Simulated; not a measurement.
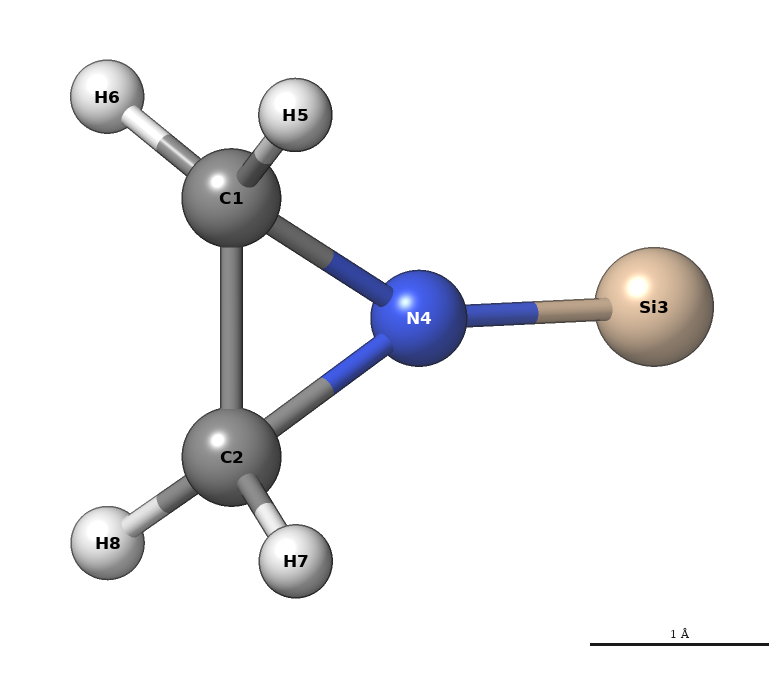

Atoms carry their numbers in the input. State: charge +1, singlet. The geometry was computed by an optimisation with PBE0-D4/def2-TZVP. No frequency run is at hand to confirm it as a minimum.

List the bonds and their lengths.

| bond | length (Å) |
| --- | --- |
| C1–C2 | 1.460 |
| C1–N4 | 1.481 |
| C1–H5 | 1.084 |
| C1–H6 | 1.084 |
| C2–N4 | 1.481 |
| C2–H7 | 1.084 |
| C2–H8 | 1.084 |
| Si3–N4 | 1.617 |

The PBE0-D4/def2-TZVP run behind this (8 atoms in its input) took 20 s of wall time on 2 threads of Arm Neoverse V1. The host was shared, so the time is rough. The program was a development build.
